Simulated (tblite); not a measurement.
# Run report: C6H5F3, geometry relaxation (part 1 of 2)

C6H5F3, computed with GFN2-xTB geometry optimisation, gas phase (tblite 0.8.0).

It belongs to a series of runs on one base structure; here: H on C replaced by cPr.

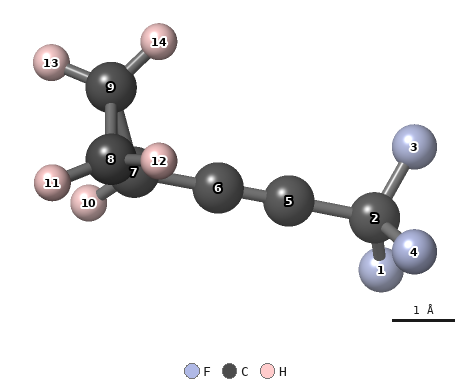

Fig. 1: The input geometry (ball-and-stick view, seen at a tilt; atoms are numbered from 1 in the order of the input). Bond lengths as drawn: C–C 1.20 to 1.51 Å, C–F 1.35 to 1.37 Å and C–H 1.08 to 1.10 Å.

## The input
```
{"job": {"kind": "relax", "xc": "GFN2-xTB", "basis": "xTB"}, "charge": 0, "multiplicity": 1}
F      3.693900     0.840300    -0.527600
C      2.831100    -0.164500    -0.823400
F      3.331800    -1.299200    -0.242500
F      2.833200    -0.337200    -2.162800
C      1.496000     0.120600    -0.318200
C      0.385200     0.360100     0.073900
C     -0.929700     0.646700     0.551900
C     -2.102900     0.161800    -0.241600
C     -1.769000    -0.499300     1.064500
H     -1.052800     1.596600     1.066300
H     -2.990400     0.789300    -0.289900
H     -1.933000    -0.410000    -1.152800
H     -2.430300    -0.303600     1.918800
H     -1.363700    -1.502000     1.036500
```

The first line tells a small driver script what to run in tblite; the rest is the geometry in Å.

Machine: 1 CPU thread, shared host.

Run as:
```bash
OMP_NUM_THREADS=1 python <driver script> task.json out
```

## Output
```
step      E/eV     max force
  0    -803.01815    0.862
  1    -803.04922    0.702
  2    -803.05136    1.898
  3    -803.06816    0.465
  4    -803.07063    0.164
  5    -803.07185    0.085
  6    -803.07269    0.064
  7    -803.07289    0.038
  8    -803.07311    0.039
  9    -803.07323    0.033
 10    -803.07337    0.035
 11    -803.07347    0.027
 12    -803.07354    0.017
 13    -803.07356    0.013
 14    -803.07358    0.013
 15    -803.07360    0.014
 16    -803.07362    0.016
 17    -803.07365    0.017
 18    -803.07367    0.015
 19    -803.07369    0.014
 20    -803.07372    0.012
 21    -803.07374    0.012
 22    -803.07375    0.008
```

## Trajectory as extended XYZ (Å, eV, eV/Å), 23 frames, from step=0 to step=22
```
14
Properties=species:S:1:pos:R:3:forces:R:3 step=0 energy=-803.01815
F     3.6939    0.8403   -0.5276   -0.2300  -0.5210  -0.2790
C     2.8311   -0.1645   -0.8234   -0.0660  -0.1060   0.4360
F     3.3318   -1.2992   -0.2425   -0.1020   0.6410  -0.5670
F     2.8332   -0.3372   -2.1628    0.2520  -0.0230   0.5230
C     1.4960    0.1206   -0.3182    0.0790  -0.0040  -0.1160
C     0.3852    0.3601    0.0739   -0.2400   0.2280   0.1730
C    -0.9297    0.6467    0.5519    0.2710  -0.0380   0.1290
C    -2.1029    0.1618   -0.2416   -0.4970  -0.3990  -0.1800
C    -1.7690   -0.4993    1.0645   -0.5160   0.1210   0.1050
H    -1.0528    1.5966    1.0663    0.2470  -0.0880  -0.1170
H    -2.9904    0.7893   -0.2899    0.2820  -0.0910   0.0120
H    -1.9330   -0.4100   -1.1528    0.0630   0.2320   0.2460
H    -2.4303   -0.3036    1.9188    0.4340  -0.1140  -0.4050
H    -1.3637   -1.5020    1.0365    0.0240   0.1620   0.0390
14
Properties=species:S:1:pos:R:3:forces:R:3 step=1 energy=-803.04922
F     3.6906    0.8329   -0.5316   -0.0500  -0.2500  -0.1610
C     2.8301   -0.1660   -0.8172   -0.1640  -0.0060   0.2160
F     3.3303   -1.2900   -0.2507    0.0220   0.2660  -0.3260
F     2.8368   -0.3375   -2.1553    0.1960  -0.0430   0.3000
C     1.4971    0.1205   -0.3199   -0.6610   0.1520   0.1800
C     0.3817    0.3633    0.0764    0.5440   0.0130  -0.1090
C    -0.9258    0.6462    0.5537   -0.2090  -0.1660   0.0510
C    -2.1100    0.1561   -0.2442   -0.1110  -0.2200   0.2270
C    -1.7764   -0.4976    1.0660   -0.1070   0.0060  -0.2790
H    -1.0492    1.5954    1.0646    0.2110  -0.0260  -0.0870
H    -2.9864    0.7880   -0.2897    0.1070   0.0170  -0.0130
H    -1.9321   -0.4067   -1.1492    0.0770   0.0750   0.0410
H    -2.4241   -0.3052    1.9130    0.1600  -0.0220  -0.0860
H    -1.3633   -1.4997    1.0370   -0.0170   0.2030   0.0440
14
Properties=species:S:1:pos:R:3:forces:R:3 step=2 energy=-803.05136
F     3.6868    0.8215   -0.5382    0.1300   0.1440   0.0330
C     2.8260   -0.1674   -0.8075   -0.4340   0.1980  -0.0580
F     3.3295   -1.2769   -0.2641    0.1420  -0.2820   0.0730
F     2.8438   -0.3387   -2.1430    0.0370  -0.0470  -0.0100
C     1.4847    0.1236   -0.3176    1.4950  -0.3290  -0.5490
C     0.3898    0.3663    0.0763   -1.7220   0.4190   0.6780
C    -0.9268    0.6424    0.5563   -0.1020  -0.1920  -0.1480
C    -2.1182    0.1468   -0.2418    0.1710   0.0560   0.2330
C    -1.7848   -0.4960    1.0616    0.2650  -0.2020  -0.2910
H    -1.0420    1.5938    1.0614    0.1560   0.0040  -0.0600
H    -2.9808    0.7872   -0.2899   -0.0780   0.1110  -0.0260
H    -1.9298   -0.4024   -1.1454    0.0760  -0.0670  -0.1280
H    -2.4156   -0.3071    1.9064   -0.1200   0.0620   0.2260
H    -1.3634   -1.4936    1.0384   -0.0170   0.1260   0.0260
14
Properties=species:S:1:pos:R:3:forces:R:3 step=3 energy=-803.06816
F     3.6879    0.8220   -0.5385    0.0940   0.1150   0.0290
C     2.8218   -0.1658   -0.8074   -0.0800   0.0870  -0.0920
F     3.3309   -1.2785   -0.2646    0.0980  -0.2020   0.0480
F     2.8449   -0.3393   -2.1420    0.0260  -0.0420  -0.0410
C     1.4909    0.1222   -0.3202   -0.4300   0.0970   0.1480
C     0.3815    0.3690    0.0801    0.1680  -0.0110  -0.0250
C    -0.9296    0.6399    0.5553   -0.0480   0.0570  -0.0100
C    -2.1166    0.1465   -0.2380   -0.0390   0.0360  -0.1420
C    -1.7825   -0.4977    1.0573   -0.0030  -0.1640   0.1190
H    -1.0399    1.5938    1.0606    0.1230  -0.0380  -0.0610
H    -2.9813    0.7883   -0.2902   -0.0170   0.0560  -0.0070
H    -1.9288   -0.4029   -1.1466    0.0550   0.0000  -0.0280
H    -2.4163   -0.3065    1.9083    0.0090   0.0150   0.0540
H    -1.3637   -1.4916    1.0388    0.0430  -0.0060   0.0080
14
Properties=species:S:1:pos:R:3:forces:R:3 step=4 energy=-803.07063
F     3.6895    0.8245   -0.5376    0.0050   0.0080  -0.0070
C     2.8209   -0.1644   -0.8094   -0.0110   0.0100   0.0120
F     3.3323   -1.2823   -0.2628    0.0160  -0.0140  -0.0440
F     2.8446   -0.3397   -2.1436    0.0300  -0.0280   0.0250
C     1.4884    0.1228   -0.3192   -0.1540   0.0390   0.0420
C     0.3808    0.3691    0.0806    0.0210   0.0260   0.0240
C    -0.9299    0.6409    0.5549   -0.1060  -0.0450  -0.0060
C    -2.1165    0.1478   -0.2403   -0.0040  -0.0210   0.0200
C    -1.7818   -0.5001    1.0593   -0.0400   0.0240  -0.0240
H    -1.0388    1.5934    1.0601    0.1100  -0.0020  -0.0390
H    -2.9820    0.7892   -0.2903   -0.0050   0.0440  -0.0110
H    -1.9282   -0.4032   -1.1473    0.0540   0.0030  -0.0360
H    -2.4169   -0.3062    1.9096    0.0270   0.0000   0.0320
H    -1.3631   -1.4922    1.0388    0.0580  -0.0440   0.0120
14
Properties=species:S:1:pos:R:3:forces:R:3 step=5 energy=-803.07185
F     3.6898    0.8245   -0.5379   -0.0190   0.0030   0.0010
C     2.8196   -0.1637   -0.8090    0.0040  -0.0060   0.0240
F     3.3331   -1.2828   -0.2641   -0.0120   0.0140  -0.0320
F     2.8457   -0.3405   -2.1426    0.0070  -0.0170   0.0120
C     1.4858    0.1235   -0.3186    0.0050   0.0030  -0.0110
C     0.3796    0.3704    0.0820   -0.0580   0.0220   0.0400
C    -0.9317    0.6400    0.5547   -0.0650  -0.0200  -0.0010
C    -2.1172    0.1471   -0.2404   -0.0190  -0.0080   0.0030
C    -1.7828   -0.5005    1.0591   -0.0190  -0.0060  -0.0200
H    -1.0359    1.5931    1.0589    0.0810   0.0110  -0.0250
H    -2.9818    0.7901   -0.2905   -0.0020   0.0290  -0.0140
H    -1.9269   -0.4029   -1.1478    0.0440   0.0040  -0.0310
H    -2.4159   -0.3062    1.9101    0.0100  -0.0020   0.0420
H    -1.3620   -1.4925    1.0391    0.0440  -0.0270   0.0110
14
Properties=species:S:1:pos:R:3:forces:R:3 step=6 energy=-803.07269
F     3.6897    0.8244   -0.5384   -0.0350   0.0070   0.0160
C     2.8181   -0.1631   -0.8079    0.0130  -0.0130   0.0120
F     3.3336   -1.2829   -0.2663   -0.0310   0.0170   0.0010
F     2.8470   -0.3417   -2.1411   -0.0210  -0.0020  -0.0080
C     1.4829    0.1243   -0.3183    0.0590  -0.0110  -0.0230
C     0.3775    0.3720    0.0841   -0.0310  -0.0130   0.0090
C    -0.9346    0.6390    0.5547   -0.0050   0.0000  -0.0010
C    -2.1189    0.1461   -0.2408   -0.0110  -0.0050  -0.0060
C    -1.7843   -0.5019    1.0585   -0.0140  -0.0050  -0.0010
H    -1.0310    1.5930    1.0571    0.0320   0.0300  -0.0010
H    -2.9815    0.7917   -0.2911   -0.0100   0.0130  -0.0190
H    -1.9246   -0.4024   -1.1489    0.0260   0.0090  -0.0180
H    -2.4146   -0.3063    1.9114   -0.0010  -0.0110   0.0320
H    -1.3600   -1.4928    1.0398    0.0290  -0.0180   0.0070
14
Properties=species:S:1:pos:R:3:forces:R:3 step=7 energy=-803.07289
F     3.6892    0.8247   -0.5382   -0.0320   0.0070   0.0160
C     2.8180   -0.1632   -0.8076    0.0030  -0.0070   0.0020
F     3.3332   -1.2829   -0.2667   -0.0270   0.0110   0.0100
F     2.8470   -0.3420   -2.1410   -0.0210   0.0020  -0.0060
C     1.4825    0.1245   -0.3183    0.0350  -0.0070  -0.0140
C     0.3770    0.3721    0.0845   -0.0060  -0.0240  -0.0050
C    -0.9354    0.6388    0.5546    0.0130   0.0080   0.0010
C    -2.1193    0.1458   -0.2410   -0.0110  -0.0030  -0.0060
C    -1.7848   -0.5022    1.0585   -0.0080  -0.0110   0.0030
H    -1.0294    1.5934    1.0567    0.0200   0.0230   0.0000
H    -2.9816    0.7923   -0.2915   -0.0050   0.0030  -0.0190
H    -1.9236   -0.4021   -1.1494    0.0190   0.0130  -0.0100
H    -2.4144   -0.3065    1.9123    0.0010  -0.0150   0.0210
H    -1.3591   -1.4932    1.0400    0.0180   0.0000   0.0070
14
Properties=species:S:1:pos:R:3:forces:R:3 step=8 energy=-803.07311
F     3.6879    0.8252   -0.5375   -0.0200   0.0060   0.0120
C     2.8179   -0.1633   -0.8074   -0.0150   0.0040  -0.0100
F     3.3323   -1.2827   -0.2667   -0.0130  -0.0030   0.0180
F     2.8464   -0.3423   -2.1410   -0.0150   0.0060  -0.0010
C     1.4825    0.1246   -0.3185   -0.0090  -0.0010   0.0020
C     0.3766    0.3714    0.0847    0.0150  -0.0310  -0.0180
C    -0.9361    0.6388    0.5546    0.0230   0.0060   0.0040
C    -2.1201    0.1455   -0.2414    0.0030   0.0000   0.0030
C    -1.7856   -0.5029    1.0585    0.0040   0.0000   0.0040
H    -1.0270    1.5945    1.0562    0.0070   0.0060  -0.0040
H    -2.9820    0.7931   -0.2925    0.0030  -0.0090  -0.0170
H    -1.9220   -0.4015   -1.1503    0.0080   0.0180   0.0030
H    -2.4141   -0.3071    1.9138    0.0080  -0.0200   0.0000
H    -1.3576   -1.4937    1.0405    0.0030   0.0200   0.0050
14
Properties=species:S:1:pos:R:3:forces:R:3 step=9 energy=-803.07323
F     3.6868    0.8256   -0.5369   -0.0120   0.0040   0.0070
C     2.8177   -0.1634   -0.8074   -0.0200   0.0060  -0.0110
F     3.3315   -1.2826   -0.2664   -0.0050  -0.0070   0.0150
F     2.8457   -0.3423   -2.1411   -0.0080   0.0060   0.0020
C     1.4827    0.1245   -0.3187   -0.0270   0.0000   0.0060
C     0.3766    0.3705    0.0845    0.0100  -0.0270  -0.0160
C    -0.9360    0.6389    0.5546    0.0170   0.0020   0.0050
C    -2.1203    0.1454   -0.2415    0.0110   0.0050   0.0070
C    -1.7859   -0.5032    1.0586    0.0120   0.0070   0.0030
H    -1.0257    1.5952    1.0559    0.0040  -0.0050  -0.0080
H    -2.9821    0.7933   -0.2933    0.0080  -0.0150  -0.0140
H    -1.9211   -0.4009   -1.1508    0.0040   0.0170   0.0090
H    -2.4138   -0.3078    1.9147    0.0100  -0.0190  -0.0090
H    -1.3567   -1.4937    1.0408   -0.0030   0.0260   0.0030
14
Properties=species:S:1:pos:R:3:forces:R:3 step=10 energy=-803.07337
F     3.6851    0.8262   -0.5360   -0.0040   0.0000   0.0000
C     2.8171   -0.1634   -0.8076   -0.0180   0.0040  -0.0040
F     3.3303   -1.2826   -0.2657    0.0020  -0.0050   0.0070
F     2.8447   -0.3422   -2.1413    0.0010   0.0050   0.0040
C     1.4827    0.1244   -0.3189   -0.0350  -0.0020   0.0050
C     0.3764    0.3688    0.0841   -0.0060  -0.0150  -0.0070
C    -0.9356    0.6389    0.5548    0.0020  -0.0020   0.0050
C    -2.1203    0.1454   -0.2414    0.0190   0.0100   0.0070
C    -1.7859   -0.5032    1.0587    0.0190   0.0150   0.0030
H    -1.0241    1.5960    1.0554    0.0020  -0.0140  -0.0090
H    -2.9821    0.7933   -0.2947    0.0100  -0.0160  -0.0070
H    -1.9199   -0.3998   -1.1512    0.0020   0.0120   0.0120
H    -2.4133   -0.3090    1.9155    0.0080  -0.0130  -0.0140
H    -1.3557   -1.4931    1.0412   -0.0030   0.0210  -0.0010
14
Properties=species:S:1:pos:R:3:forces:R:3 step=11 energy=-803.07347
F     3.6837    0.8266   -0.5354    0.0000  -0.0030  -0.0050
C     2.8163   -0.1634   -0.8078   -0.0100   0.0000   0.0040
F     3.3294   -1.2826   -0.2650    0.0030   0.0000   0.0000
F     2.8439   -0.3420   -2.1413    0.0060   0.0030   0.0030
C     1.4823    0.1241   -0.3191   -0.0260  -0.0060   0.0000
C     0.3759    0.3673    0.0837   -0.0170  -0.0040   0.0010
C    -0.9353    0.6390    0.5550   -0.0080  -0.0010   0.0040
C    -2.1199    0.1455   -0.2412    0.0190   0.0120   0.0040
C    -1.7856   -0.5029    1.0588    0.0170   0.0140   0.0030
H    -1.0228    1.5963    1.0548    0.0010  -0.0120  -0.0060
H    -2.9819    0.7929   -0.2958    0.0090  -0.0120  -0.0010
H    -1.9188   -0.3988   -1.1512    0.0030   0.0040   0.0090
H    -2.4128   -0.3102    1.9159    0.0020  -0.0050  -0.0110
H    -1.3549   -1.4924    1.0415    0.0010   0.0090  -0.0040
```

The GFN2-xTB geometry optimisation behind this (14 atoms in its input) took 0.12 s of wall time on one thread of Arm Neoverse V1, with a peak memory of 0.18 GiB. The machine was shared with other jobs, which can slow a run.
